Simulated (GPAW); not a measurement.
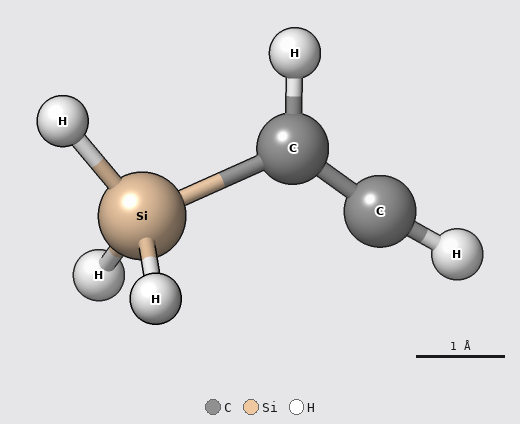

Fig. 1: The structure (ball-and-stick view, seen at a tilt). Bond lengths as drawn: C–C 1.28 Å, C–H 1.05 to 1.09 Å, C–Si 1.93 Å and H–Si 1.46 Å.

**C₂H₅Si: property calculation**

C₂H₅Si, multiplicity 2, SMILES [CH]=C[SiH3], computed with r2SCAN/plane waves, UKS, scalar-relativistic datasets (GPAW 26.7.0).

The geometry comes from this level: GFN2-xTB.

### Input (molecule_sp.py)
```python
import numpy as np
from ase.io import read
from ase.units import Debye
from gpaw import GPAW, PW

# Set up the molecule
molecule = read('molecule.sdf')
molecule.center(vacuum=4.5)
molecule.set_initial_magnetic_moments([0.333333, 0.333333, 0.333333, 0.0, 0.0, 0.0, 0.0, 0.0])

# GPAW settings
calculator = GPAW(mode={'name': 'pw', 'ecut': 500},
                  mixer={'name': 'pulay', 'beta': 0.1, 'nmaxold': 5, 'weight': 1.0},
                  symmetry='off',
                  occupations={'name': 'fermi-dirac', 'width': 0.01, 'fixmagmom': True},
                  xc='MGGA_X_R2SCAN+MGGA_C_R2SCAN',
                  maxiter=100,
                  txt='-')
molecule.calc = calculator

energy = molecule.get_potential_energy()
print(f'Energy: {energy:.5f} eV')
forces = molecule.get_forces()
print('Forces (eV/Ang)')
for symbol, f in zip(molecule.symbols, forces):
    print(f'{symbol:2} {f[0]:9.4f} {f[1]:9.4f} {f[2]:9.4f}')
dipole = molecule.get_dipole_moment() / Debye
print(f'Dipole: {np.linalg.norm(dipole):.3f} D')
print('Moments:', molecule.get_magnetic_moments().round(3))
```

### File molecule.sdf
```

     RDKit          3D

  8  7  0  0  0  0  0  0  0  0999 V2000
   -0.9103    0.2958   -1.4333 C   0  0  0  0  0  2  0  0  0  0  0  0
   -0.2576    0.7145   -0.4196 C   0  0  0  0  0  3  0  0  0  0  0  0
    0.5376   -0.4957    0.8516 Si  0  0  0  0  0  4  0  0  0  0  0  0
   -1.4638    0.0636   -2.2957 H   0  0  0  0  0  0  0  0  0  0  0  0
   -0.0965    1.7694   -0.1823 H   0  0  0  0  0  0  0  0  0  0  0  0
    1.2332    0.2993    1.8656 H   0  0  0  0  0  0  0  0  0  0  0  0
    1.4830   -1.3593    0.1461 H   0  0  0  0  0  0  0  0  0  0  0  0
   -0.5256   -1.2876    1.4675 H   0  0  0  0  0  0  0  0  0  0  0  0
  2  1  1  0
  3  2  1  0
  4  1  1  0
  5  2  1  0
  6  3  1  0
  7  3  1  0
  8  3  1  0
M  RAD  2   1   3   2   2
M  END
$$$$
```

Launch command:
```bash
python3 molecule_sp.py
```

### What the program printed
```
__  _  _
 | _ |_)|_||  |
 |__||  | ||/\| - 26.7.0

units:  Angstrom and eV
cores:  1
OpenMP: False

Versions:
  Python: 3.12.14
  ASE:    3.29.0
  Numpy:  2.5.5
  Scipy:  1.18.1
  Libxc:  7.0.0

        _gpaw.cpython-312-aarch64-linux-gnu.so

Input parameters:
  mode=PW(ecut=500),
  maxiter=100,
  mixer=Pulay(name='pulay', nmaxold=5, beta=0.1, weight=1.0, sigma=0.015, g_ss=None),
  occupations=Occupations(name='fermi-dirac', width=0.01, fixmagmom=True),
  symmetry=Symmetry(point_group=False, time_reversal=False),
  xc=XC(name='MGGA_X_R2SCAN+MGGA_C_R2SCAN')

Diagonalizing LCAO Hamiltonian
Converting LCAO to pw mode
        .----------------------------.
       /|                            |
      / |                            |
     /  |                            |
    /   |                            |
   /    |                            |
  /     |                            |
 *      |                            |
 |      |                            |
 |      |             H              |
 |      |        H                   |
 |      |          CSi               |
 |      |             H              |
 |      |        C                   |
 |      |      H                     |
 |      |                            |
 |      .----------------------------.
 |     /                            /
 |    /                            /
 |   /                            /
 |  /                            /
 | /                            /
 |/                            /
 *----------------------------*

Atoms  # Å, Bohr magnetons
|   | symbol |        x |        y |        z |    initial magnetic moments |
|---|--------|----------|----------|----------|-----------------------------|
| 0 |      C | 5.053500 | 6.155100 | 5.362400 | ( 0.0000,  0.0000,  0.3333) |
| 1 |      C | 5.706200 | 6.573800 | 6.376100 | ( 0.0000,  0.0000,  0.3333) |
| 2 |     Si | 6.501400 | 5.363600 | 7.647300 | ( 0.0000,  0.0000,  0.3333) |
| 3 |      H | 4.500000 | 5.922900 | 4.500000 | ( 0.0000,  0.0000,  0.0000) |
| 4 |      H | 5.867300 | 7.628700 | 6.613400 | ( 0.0000,  0.0000,  0.0000) |
| 5 |      H | 7.197000 | 6.158600 | 8.661300 | ( 0.0000,  0.0000,  0.0000) |
| 6 |      H | 7.446800 | 4.500000 | 6.941800 | ( 0.0000,  0.0000,  0.0000) |
| 7 |      H | 5.438200 | 4.571700 | 8.263200 | ( 0.0000,  0.0000,  0.0000) |

Unit cell  # Å
| periodic |         x |         y |         z |   lengths |    angles |
|----------|-----------|-----------|-----------|-----------|-----------|
|       no | 11.946800 |  0.000000 |  0.000000 | 11.946800 | 90.000000 |
|       no |  0.000000 | 12.128700 |  0.000000 | 12.128700 | 90.000000 |
|       no |  0.000000 |  0.000000 | 13.161300 | 13.161300 | 90.000000 |

Number of symmetries: 1
Symmetry operations  # r_c * U_cc + t_c -> r_c
|   | kind |            matrix            |
|---|------|------------------------------|
| 0 |  E   |  1, 0, 0,  0, 1, 0,  0, 0, 1 |

BZ-sampling:
  Number of BZ points: 1
  Number of IBZ points: 1

  Monkhorst-Pack size: [1, 1, 1]
  Monkhorst-Pack shift: [0, 0, 0]

K-points  # in reciprocal-cell coordinates
|   |                                coordinates |     weight |
|---|--------------------------------------------|------------|
| 0 | (  0.00000000,   0.00000000,   0.00000000) | 1.00000000 |

Plane wave coefficients: 24173
Cutoff: 500.0 eV

Spin-components: 2 (collinear spins)
Bands:           15
Projectors:      30
Spin-degeneracy: 1
Datatype:        float64

  Storage: CPU
  Wave functions: 11_603_040 bytes (11_603_040 per core)
  Projectors: 11_603_040 bytes (11_603_040 per core)

Parallelization:
  kpt:    1
  domain: 1
  band:   1

Density:
  Valence electrons: 17.0
  Components: 2
  Grid points: [63 63 70]
  Charge: 0.0  # |e|

Potential:
  Grid points: [63 63 70]

species:
  C:
    name:    Carbon
    Z:       6.0
    valence: 4
    core:    2
    charge:  0.0  # [|e|]
    file:    C.PBE.gz
    compensation charges:
      type: gauss
      rc: 0.20  # [Å]
      lmax: 2
    cutoffs:
      filter: 1.14  # [Å]
      core: 1.14  # [Å]
    projectors
    | kind |    occ | energy [eV] | rcut [Å] |
    |------|--------|-------------|----------|
    |   2s |  2.000 |     -13.751 |    0.635 |
    |   2p |  2.000 |      -5.284 |    0.635 |
    |    s |        |      13.461 |    0.635 |
    |    p |        |      21.927 |    0.635 |
    |    d |        |       0.000 |    0.635 |

    Using partial waves for C as LCAO basis

  Si:
    name:    Silicon
    Z:       14.0
    valence: 4
    core:    10
    charge:  0.0  # [|e|]
    file:    Si.PBE.gz
    compensation charges:
      type: gauss
      rc: 0.33  # [Å]
      lmax: 2
    cutoffs:
      filter: 1.86  # [Å]
      core: 2.06  # [Å]
    projectors
    | kind |    occ | energy [eV] | rcut [Å] |
    |------|--------|-------------|----------|
    |   3s |  2.000 |     -10.812 |    1.058 |
    |   3p |  2.000 |      -4.081 |    1.058 |
    |    s |        |      16.399 |    1.058 |
    |    p |        |      23.130 |    1.058 |
    |    d |        |       0.000 |    1.058 |

    Using partial waves for Si as LCAO basis

  H:
    name:    Hydrogen
    Z:       1.0
    valence: 1
    core:    0
    charge:  0.0  # [|e|]
    file:    H.PBE.gz
    compensation charges:
      type: gauss
      rc: 0.15  # [Å]
      lmax: 2
    cutoffs:
      filter: 0.85  # [Å]
      core: 0.53  # [Å]
    projectors
    | kind |    occ | energy [eV] | rcut [Å] |
    |------|--------|-------------|----------|
    |   1s |  1.000 |      -6.494 |    0.476 |
    |    s |        |      20.717 |    0.476 |
    |    p |        |       0.000 |    0.476 |

    Using partial waves for H as LCAO basis

Reference energy: -10004.051292  # eV

eigensolver:
  PPCG
  Converge bands: occupied
  niter=2

density mixing:
  Pulay-Mixer
  Linear mixing parameters: 0.1
  Old densities: 5
  No metric

occupation numbers:
  Fixed magnetic moment: 1.000
  Fermi-Dirac:
    width: 0.0100  # eV

poisson solver:
  ecut: 4000.0  # eV

xc functional:
  name: MGGA_X_R2SCAN+MGGA_C_R2SCAN with 2 nearest neighbor stencil

Initialization done in: 4.293 s

convergence criteria:
- Maximum [total energy] change in last 3 cyles: 0.0005 eV / valence electron
- Maximum integral of absolute [dens]ity change: 0.0001 electrons / valence electron
- Maximum integral of absolute [eigenst]ate change: 4e-08 eV^2 / valence electron
maximum number of iterations: 100

SCF iterations
|iter     |     time |      energy | eigst |  dens |  magmom |
|---------|----------|-------------|-------|-------|---------|
|iter:   1| 00:00:08 |  -48.182835 | +0.61 |       |  +0.9956|
|iter:   2| 00:00:16 |  -44.239065 | -0.89 | -0.48 |  +0.9960|
|iter:   3| 00:00:25 |  -42.754895 | -0.49 | -0.54 |  +0.9985|
|iter:   4| 00:00:33 |  -42.587663 | -1.93 | -0.99 |  +0.9986|
|iter:   5| 00:00:41 |  -42.628292 | -1.38 | -1.05 |  +0.9999|
|iter:   6| 00:00:49 |  -42.620895 | -3.11 | -1.59 |  +0.9998|
|iter:   7| 00:00:57 |  -42.635298 | -2.78 | -1.66 |  +1.0000|
|iter:   8| 00:01:05 |  -42.640833 | -3.14 | -1.91 |  +1.0001|
|iter:   9| 00:01:13 |  -42.641597c| -3.55 | -2.10 |  +1.0001|
|iter:  10| 00:01:21 |  -42.641794c| -4.09 | -2.30 |  +1.0001|
|iter:  11| 00:01:29 |  -42.642030c| -4.36 | -2.38 |  +1.0001|
|iter:  12| 00:01:37 |  -42.642201c| -4.77 | -2.48 |  +1.0000|
|iter:  13| 00:01:45 |  -42.642567c| -4.48 | -2.54 |  +1.0000|
|iter:  14| 00:01:53 |  -42.642631c| -4.89 | -2.75 |  +1.0000|
|iter:  15| 00:02:01 |  -42.642727c| -5.00 | -2.93 |  +1.0000|
|iter:  16| 00:02:09 |  -42.642771c| -5.24 | -2.98 |  +1.0000|
|iter:  17| 00:02:17 |  -42.642829c| -4.78 | -3.06 |  +1.0000|
|iter:  18| 00:02:25 |  -42.642837c| -5.99 | -3.24 |  +1.0000|
|iter:  19| 00:02:33 |  -42.642845c| -5.68 | -3.29 |  +1.0000|
|iter:  20| 00:02:41 |  -42.642848c| -6.04 | -3.48 |  +1.0000|
|iter:  21| 00:02:49 |  -42.642849c| -6.60 | -3.56 |  +1.0000|
|iter:  22| 00:02:57 |  -42.642849c| -6.87 | -3.79 |  +1.0000|
|iter:  23| 00:03:05 |  -42.642850c| -7.29 | -3.93 |  +1.0000|
|iter:  24| 00:03:13 |  -42.642850c| -7.37 | -4.08c|  +1.0000|
|iter:  25| 00:03:20 |  -42.642850c| -7.61c| -4.24c|  +1.0000|

Converged in 25 steps
SCF loop duration: 196.045 s (7.842 s/step)
Energy contributions relative to reference atoms: (reference = -10004.051292)

Energy contributions:
  Kinetic:          38.705140
  Coulomb:         -40.606448
  Zero:             -0.018649
  External:          0.000000
  Xc:              -40.722892
  Entropy:          -0.000000
  Spinorbit:         0.000000
  ----------------------------
  Free energy:     -42.642850
  Extrapolated:    -42.642850

dipole moment: (-0.047426, 0.045677, -0.074690)  # |e|*Ang

Total magnetic moment: (0.000000, 0.000000, 0.999999)

Local magnetic moments
|        x |        y |         z |
|----------|----------|-----------|
| 0.000000 | 0.000000 |  0.302036 |  # C    0
| 0.000000 | 0.000000 | -0.045157 |  # C    1
| 0.000000 | 0.000000 |  0.060414 |  # Si   2
| 0.000000 | 0.000000 | -0.011086 |  # H    3
| 0.000000 | 0.000000 |  0.042668 |  # H    4
| 0.000000 | 0.000000 |  0.003130 |  # H    5
| 0.000000 | 0.000000 | -0.001792 |  # H    6
| 0.000000 | 0.000000 | -0.001823 |  # H    7

Fermi levels: -4.304, -1.821
Eigenvalues  # (at kpt = [0.000, 0.000, 0.000])
| band index |      eig [eV] | occ [0-1] |      eig [eV] | occ [0-1] |
|------------|---------------|-----------|---------------|-----------|
|          0 |       -19.941 |     1.000 |       -19.403 |     1.000 |
|          1 |       -15.056 |     1.000 |       -14.435 |     1.000 |
|          2 |       -13.317 |     1.000 |       -13.131 |     1.000 |
|          3 |       -11.846 |     1.000 |       -11.521 |     1.000 |
|          4 |        -9.255 |     1.000 |        -8.840 |     1.000 |
|          5 |        -8.865 |     1.000 |        -8.794 |     1.000 |
|          6 |        -8.552 |     1.000 |        -8.465 |     1.000 |
|          7 |        -7.071 |     1.000 |        -6.955 |     1.000 |
|          8 |        -4.450 |     1.000 |        -1.676 |     0.000 |
|          9 |        -1.044 |     0.000 |        -0.794 |     0.000 |
|         10 |        -0.006 |     0.000 |         0.067 |     0.000 |
|         11 |         0.307 |     0.000 |         0.420 |     0.000 |
|         12 |         0.801 |     0.000 |         0.863 |     0.000 |
|         13 |         0.922 |     0.000 |         0.990 |     0.000 |
|         14 |         1.007 |     0.000 |         1.044 |     0.000 |

Gap: 2.774 eV
Transition (v -> c):
  (s=0, k=0, n=8, [0.00, 0.00, 0.00]) -> (s=1, k=0, n=8, [0.00, 0.00, 0.00])
No difference between direct/indirect transitions
vacuum-level: 0.234  # V
Energy: -42.64285 eV

Forces  # eV/Ang
|        x |        y |        z |
|----------|----------|----------|
| -0.13123 | -0.38646 | -0.21555 |  # C    0
|  0.75770 | -0.12882 |  1.20762 |  # C    1
| -0.47236 |  0.63143 | -0.77270 |  # Si   2
| -0.35767 | -0.00240 | -0.56181 |  # H    3
| -0.05568 |  0.31091 | -0.09579 |  # H    4
|  0.21030 |  0.15419 |  0.31996 |  # H    5
|  0.27148 | -0.29824 | -0.09887 |  # H    6
| -0.21690 | -0.28525 |  0.22326 |  # H    7

Force computation time: 1.352  # s
Forces (eV/Ang)
C    -0.1312   -0.3865   -0.2155
C     0.7577   -0.1288    1.2076
Si   -0.4724    0.6314   -0.7727
H    -0.3577   -0.0024   -0.5618
H    -0.0557    0.3109   -0.0958
H     0.2103    0.1542    0.3200
H     0.2715   -0.2982   -0.0989
H    -0.2169   -0.2852    0.2233
Dipole: 0.478 D
Moments: [ 0.302 -0.045  0.06  -0.011  0.043  0.003 -0.002 -0.002]
```

### Summary

```json
{"quantity": "outcome", "value": "converged"}
{"quantity": "energy relative to the program's reference atoms", "value": "−42.6428 eV"}
{"quantity": "largest force", "value": "1.431 eV/Å"}
{"quantity": "dipole moment", "value": "0.48 D"}
{"quantity": "hardware", "value": "1 thread of Arm Neoverse V1, 24 GiB of memory available, shared host"}
{"quantity": "wall time", "value": "3.4 min"}
{"quantity": "peak memory", "value": "0.91 GiB"}
```
